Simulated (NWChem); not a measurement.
**One shape, several levels: SnClF (SMILES [F][Sn][Cl])**

We compute a comparison of 3 runs (PBE/def2-SVP, PBE/def2-TZVP, PBE/def2-TZVPP) of SnClF. 

The results are computed with NWChem 7.3.0.

### 1 The molecule

SnClF: 3 atoms, total charge 0, spin state singlet. SMILES: `[F][Sn][Cl]`. The coordinates come from a PBE0-D4/def2-TZVP relaxation.

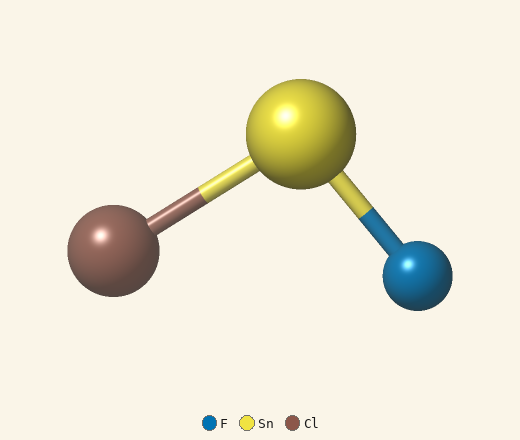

The structure, seen from a chosen angle (fluorine blue, tin yellow, chlorine brown).

### 2 Magnetic shielding at PBE/def2-SVP (core potential) (run 1)

The input, clfsn.nw:

```
start clfsn
title "ClFSn"
memory stack 880 mb heap 220 mb global 1100 mb
charge 0

geometry units angstroms noautosym nocenter noautoz
F       -1.389600       0.223100      -0.744400
Sn       0.164300       0.898100       0.190700
Cl       1.214300      -1.186000       0.540500
end

basis spherical bse
* library def2-SVP
end

ecp bse
Sn library def2-SVP
end

dft
xc xpbe96 cpbe96
grid fine
convergence energy 1e-08
iterations 100
mulliken
print low
end

property
shielding
end

task dft property
```

Launch:

```console
$ nwchem clfsn.nw > clfsn.out
```

Standard output:

```text
[...]
 d= 0,ls=0.0,diis     1   -773.8081130337 -9.37D+02  5.27D-02  8.15D-01     0.9
[...]
 d= 0,ls=0.0,diis    12   -773.9263601683 -3.05D-09  1.44D-07  4.33D-11     6.6
         Total DFT energy =     -773.926360168309
      One electron energy =    -1477.091028456132
           Coulomb energy =      596.595325837282
    Exchange-Corr. energy =      -56.532315122213
 Nuclear repulsion energy =      163.101657572753
[...]
      Total Density - Mulliken Population Analysis
     ---------------------------------------------
    Atom       Charge   Shell Charges
 -----------   ------   -------------------------------------------------------
    1 F    9     9.38   1.99  1.13  0.83  3.30  2.12  0.00
    2 Sn  22    21.34   0.44  1.60  1.42  0.45  2.73  3.27  0.88  0.37  9.71  0.47
    3 Cl  17    17.28   2.00  1.98  1.27  0.70  5.93  2.13  3.26  0.01
[...]
           isotropic =      34.4820
[...]
           isotropic =     313.5846
[...]
           isotropic =     480.0368
[...]
```

Run time: 13 s. Hardware: 1 thread of AMD EPYC 9R45 (Zen 5), shared host; peak memory 0.12 GiB.

### 3 NMR shieldings at PBE/def2-TZVP (core potential) (run 2)

The input, struct.nw:

```
start struct
memory 2200 mb
charge 0
geometry noautosym nocenter noautoz
  F    -1.389600    0.223100   -0.744400
  Sn    0.164300    0.898100    0.190700
  Cl    1.214300   -1.186000    0.540500
end
basis spherical bse
  F library def2-TZVP
  Sn library def2-TZVP
  Cl library def2-TZVP
end
ecp bse
  Sn library def2-TZVP
end
dft
  xc xpbe96 cpbe96
  mult 1
  grid fine
  convergence energy 1e-08
  maxiter 100
  mulliken
  print low
end
property
  shielding
end
task dft property
```

Launch:

```console
$ nwchem struct.nw > struct.out
```

Standard output:

```text
[...]
 d= 0,ls=0.0,diis     1   -774.1029622136 -9.37D+02  2.29D-02  1.49D+00     3.3
[...]
 d= 0,ls=0.0,diis    13   -774.2299448479 -4.97D-11  3.71D-08  4.26D-11    31.3
         Total DFT energy =     -774.229944847941
      One electron energy =    -1477.384922851674
           Coulomb energy =      596.581003454114
    Exchange-Corr. energy =      -56.527683023134
 Nuclear repulsion energy =      163.101657572753
[...]
      Total Density - Mulliken Population Analysis
     ---------------------------------------------
    Atom       Charge   Shell Charges
 -----------   ------   -------------------------------------------------------
    1 F    9     9.43   0.77  1.20  0.62  0.97  0.39  2.26  2.08  1.13  0.00  0.01  0.00
    2 Sn  22    21.20   0.30 -0.80  1.61  0.90  1.26  0.64 -0.40  6.36  0.52  0.48  0.10  8.85  1.17  0.16  0.00  0.06
    3 Cl  17    17.36   2.01  0.43  1.52  1.15  0.84  4.19  1.66  1.12  2.81  1.59  0.00  0.02  0.00
[...]
           isotropic =      71.1878
[...]
           isotropic =     309.3122
[...]
           isotropic =     465.1419
[...]
```

Run time: 73 s. Hardware: 1 thread of AMD EPYC 9R45 (Zen 5), shared host; peak memory 0.12 GiB.

### 4 Magnetic shielding at PBE/def2-TZVPP (core potential) (run 3)

The input, clfsn.nw:

```
start clfsn
memory total 2200 mb
geometry units atomic noautosym nocenter noautoz
   F   -2.62596342   0.42159790  -1.40671213
   Sn   0.31048200   1.69716303   0.36037077
   Cl   2.29469443  -2.24121518   1.02139697
end
basis spherical bse
   * library def2-TZVPP
end
ecp bse
   Sn library def2-TZVPP
end
dft
   xc xpbe96 cpbe96
   grid fine
   convergence energy 1e-08
   iterations 100
   mulliken
   print low
end
property
   shielding
end
task dft property
```

Launch:

```console
$ nwchem clfsn.nw > clfsn.out
```

Standard output:

```text
[...]
 d= 0,ls=0.0,diis     1   -774.1029873982 -9.37D+02  2.20D-02  1.49D+00     3.2
[...]
 d= 0,ls=0.0,diis    13   -774.2299836319 -5.42D-11  3.42D-08  4.48D-11    31.1
         Total DFT energy =     -774.229983631893
      One electron energy =    -1477.385757310380
           Coulomb energy =      596.581834263436
    Exchange-Corr. energy =      -56.527706618308
 Nuclear repulsion energy =      163.101646033358
[...]
      Total Density - Mulliken Population Analysis
     ---------------------------------------------
    Atom       Charge   Shell Charges
 -----------   ------   -------------------------------------------------------
    1 F    9     9.43   0.77  1.20  0.62  0.97  0.39  2.26  2.08  1.13  0.00  0.01  0.00
    2 Sn  22    21.20   0.30 -0.80  1.61  0.90  1.26  0.64 -0.40  6.36  0.52  0.48  0.10  8.85  1.16  0.16  0.00  0.06
    3 Cl  17    17.36   2.01  0.43  1.52  1.15  0.84  4.19  1.66  1.12  2.81  1.59  0.00  0.00  0.02  0.00
[...]
           isotropic =      71.2462
[...]
           isotropic =     309.1847
[...]
           isotropic =     465.3283
[...]
```

It took 73 s on 1 thread of AMD EPYC 9R45 (Zen 5), shared host; peak memory 0.13 GiB.

### 5 The series

| run | level | core potential | energy (Eh) | isotropic shielding of F1 (ppm) | isotropic shielding of Cl3 (ppm) | wall time |
| --- | --- | --- | --- | --- | --- | --- |
| 1 | PBE/def2-SVP (core potential) | def2-SVP | -773.926360 | 34.5 | 480.0 | 13 s |
| 2 | PBE/def2-TZVP (core potential) | def2-TZVP | -774.229945 | 71.2 | 465.1 | 73 s |
| 3 | PBE/def2-TZVPP (core potential) | def2-TZVPP | -774.229984 | 71.2 | 465.3 | 73 s |

### 6 Summary of results

```
                         quantity          value
              run 3: total energy  -774.22998 Eh
 run 3: isotropic shielding of F1       71.2 ppm
run 3: isotropic shielding of Cl3      465.3 ppm
```

**Reading.** Over the runs the total energy spans 8.262 eV. All runs together took 2.6 min, the longest 73 s.
